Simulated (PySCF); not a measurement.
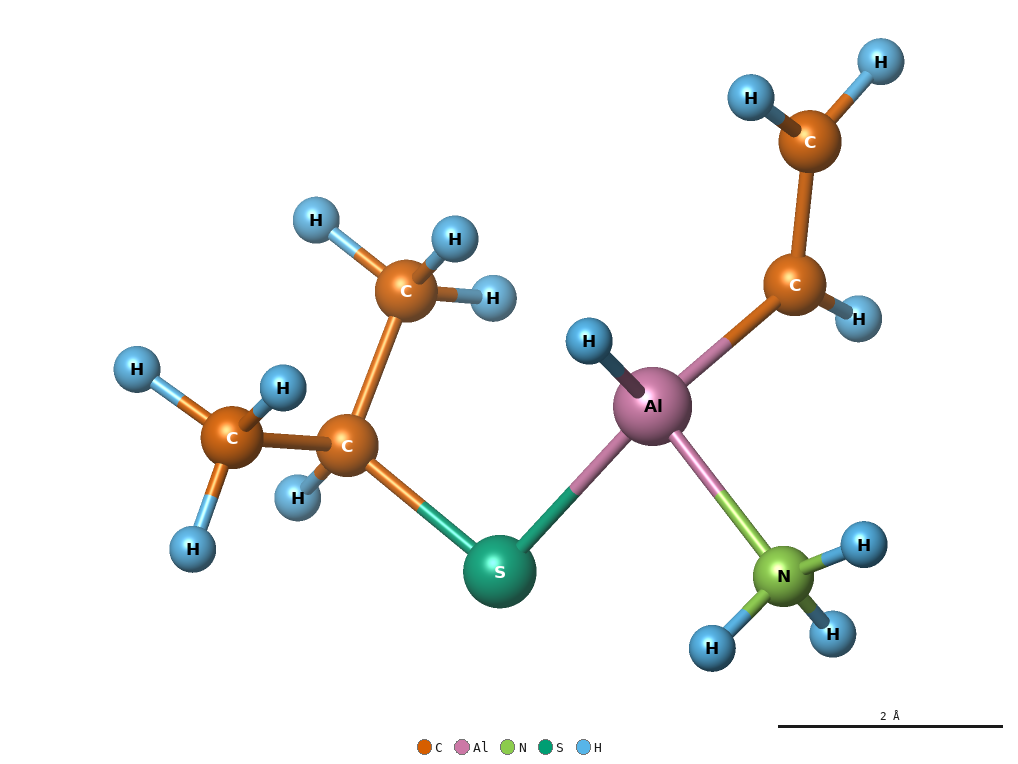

Ball-and-stick drawing of a structure. Every bond is drawn as one stick, whatever its order.

The geometry was computed by an optimisation with GFN2-xTB. No frequency run is at hand to confirm it as a minimum.

> Give the formula.

C₅H₁₄AlNS, 22 atoms: 5 carbon, 14 hydrogen, 1 aluminium, 1 nitrogen and 1 sulfur.

> How many bonds of each kind are drawn?

10 C–H, 3 C–C, 3 N–H, 1 C–Al, 1 Al–N, 1 Al–S, 1 C–S, 1 Al–H.

> Give a SMILES string for it.

C=[CH][Al@H-]([NH3+])[S]C(C)C

More results for the same structure follow; atom numbers are the same in all pictures, views and colours differ.

Shape

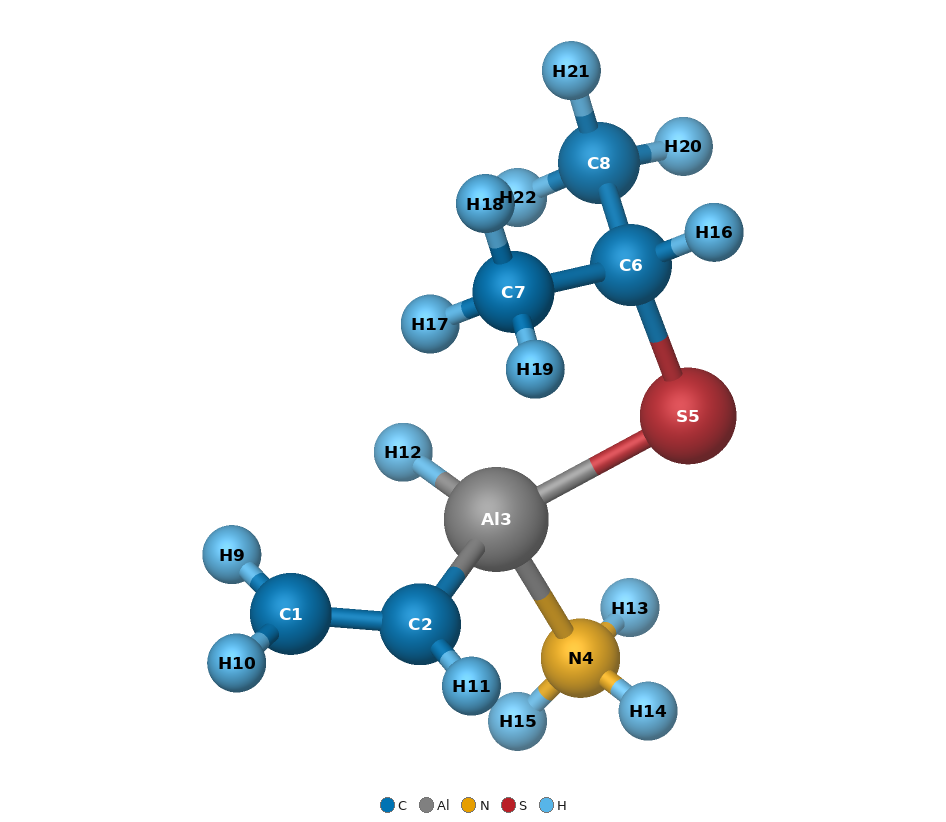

No frequency run is at hand to confirm it as a minimum.

> Describe the coordination of atom 6.

C6 has 4 neighbours (S5 at 1.84, C7 at 1.52, C8 at 1.52, H16 at 1.09 Å); the arrangement is tetrahedral.

> How are the neighbours of atom 7 arranged?

C7 has 4 neighbours (C6 at 1.52, H17 at 1.10, H18 at 1.09, H19 at 1.09 Å); the arrangement is tetrahedral.

> Describe the coordination of atom 1.

C1 has 3 neighbours (C2 at 1.33, H9 at 1.08, H10 at 1.08 Å); the arrangement is trigonal planar.

> How are the neighbours of atom 8 arranged?

C8 has 4 neighbours (C6 at 1.52, H20 at 1.09, H21 at 1.09, H22 at 1.09 Å); the arrangement is tetrahedral.

> Which bond is the longest?

Al3–S5, 2.236 Å.

> What is the dihedral angle C1–C2–Al3–N4?

120° in size, that is anticlinal.

Electronic properties

No frequency run is at hand to confirm it as a minimum. Level of theory: PBE0/pcSseg-1, gas phase (PySCF 2.14.0).

What does the calculation give?

- dipole moment: 3.81 D
- HOMO energy (Kohn–Sham orbital): −5.92 eV
- LUMO energy (Kohn–Sham orbital): −0.23 eV
- HOMO–LUMO gap: 5.69 eV

NMR shielding

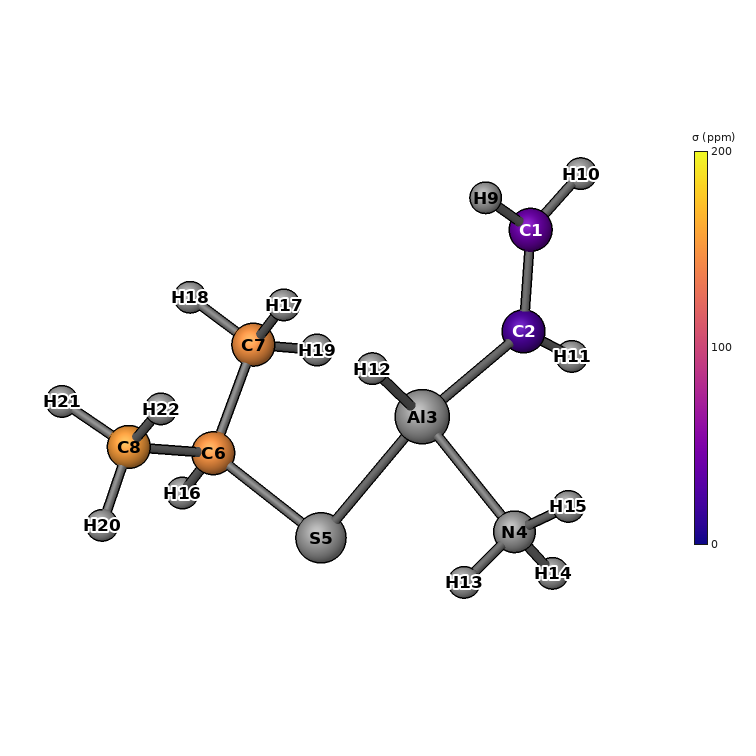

Atoms are coloured by their isotropic NMR shieldings (C only, the others grey). No frequency run is at hand to confirm it as a minimum. Method: GIAO PBE0/pcSseg-1 NMR shielding, non-relativistic, gas phase (PySCF 2.14.0).

> Which C atom is the most shielded (lowest chemical shift)?

C8 (155.1 ppm).

> Which C atom is the least shielded (highest chemical shift)?

C2 (26.1 ppm).

> How wide is the range of C shifts?

129.0 ppm.

List the isotropic NMR shieldings of the C atoms.

```csv
atom,σ (ppm)
C1,40.2
C2,26.1
C6,148.7
C7,148.8
C8,155.1
```

Charges

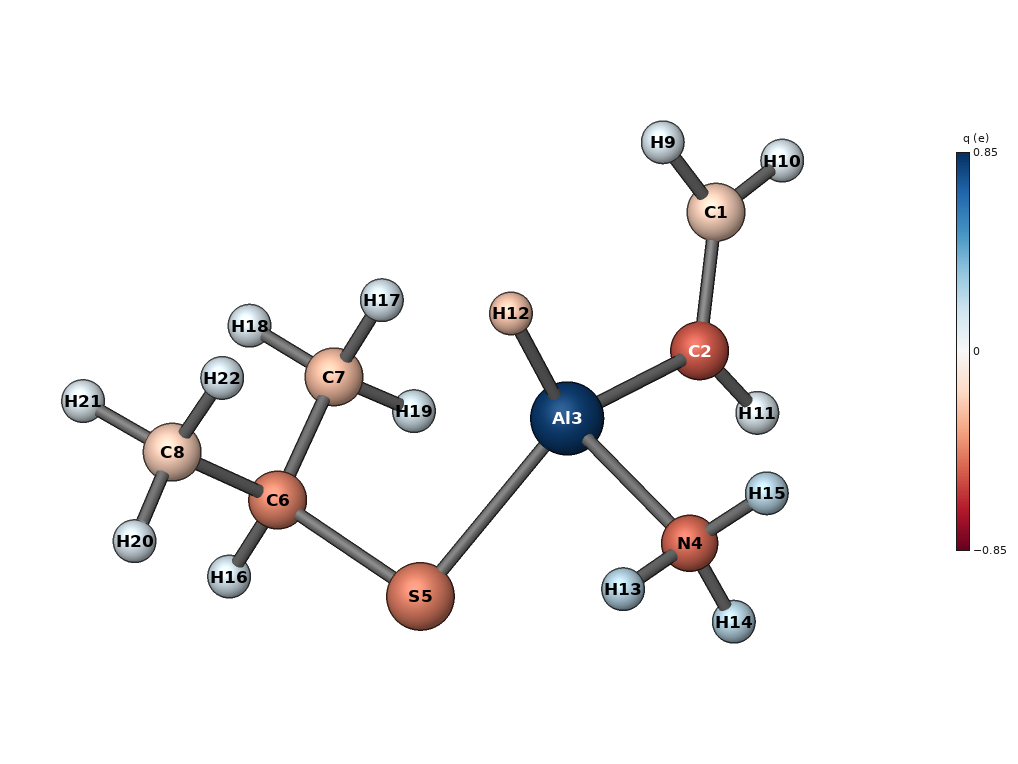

Atoms are coloured by their Mulliken charges. No frequency run is at hand to confirm it as a minimum. Level of theory: PBE0/pcSseg-1, gas phase (PySCF 2.14.0).

Give the Mulliken charges atom by atom.

```csv
atom,value (e)
C1,−0.20
C2,−0.52
Al3,0.81
N4,−0.48
S5,−0.43
C6,−0.42
C7,−0.26
C8,−0.20
H9,0.12
H10,0.11
H11,0.10
H12,−0.23
H13,0.24
H14,0.23
H15,0.23
H16,0.15
H17,0.13
H18,0.12
H19,0.15
H20,0.12
H21,0.10
H22,0.13
```

Mulliken values depend strongly on the basis set and can even reverse the polarity of a bond. The geometry is semi-empirical. Around Al such bond lengths and angles can be off by a tenth of an ångström or more and by several degrees, and values that hang on the shape move with them.

Cost: the PBE0/pcSseg-1 NMR shielding run behind this (22 atoms in its input) needed 69 s on one thread of Arm Neoverse V1, with a peak memory of 1 GiB. The host was shared with other jobs.
